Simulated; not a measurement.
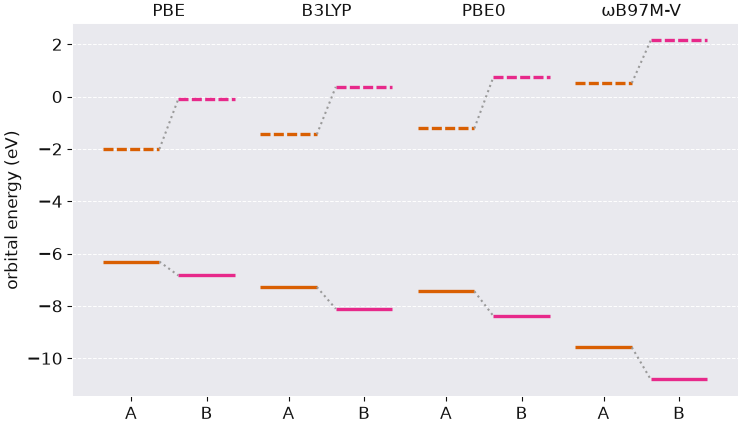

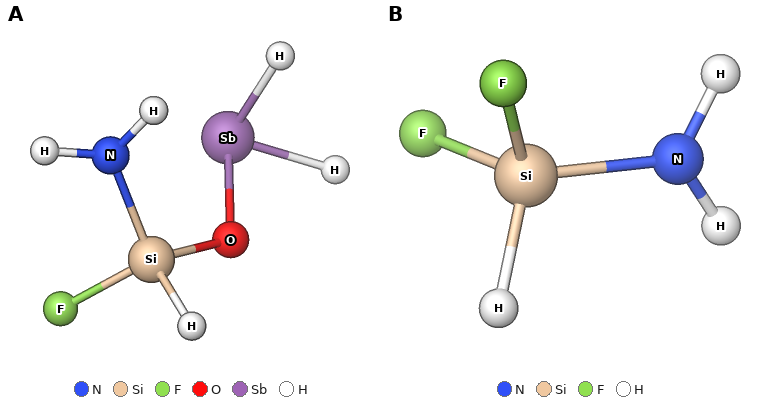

One change: A, SiSbNH₅OF (SMILES N[Si@@H](F)[O][SbH2]), becomes B, SiNH₃F₂ (SMILES N[SiH](F)F). SbH₂O (bound through O) on Si is replaced by F. HOMO (solid) and LUMO (dashed) computed in def2-TZVPP at PBE0-D4/def2-TZVP geometries, both minima by their frequencies, gas phase. Empty levels above zero depend strongly on the basis.

**What does the change do to HOMO and LUMO?**

PBE: the HOMO falls by 0.53 eV, the LUMO rises by 1.91 eV, and the separation goes from 4.30 to 6.74 eV. B3LYP: the HOMO falls by 0.83 eV, the LUMO rises by 1.81 eV, and the separation goes from 5.83 to 8.48 eV. PBE0: the HOMO falls by 0.94 eV, the LUMO rises by 1.95 eV, and the separation goes from 6.23 to 9.12 eV. ωB97M-V: the HOMO falls by 1.23 eV, the LUMO rises by 1.63 eV, and the separation goes from 10.10 to 12.96 eV.

**Do the functionals agree on the effect?**

They agree on the direction for both levels; the HOMO shift lies between −1.23 and −0.53 eV and the LUMO shift between 1.63 and 1.95 eV, while the separations themselves differ by up to 6.2 eV between functionals.

Caveats: core potentials past krypton; spin-orbit coupling is left out, and with Sb it can shift these values; one conformer of each flexible molecule.
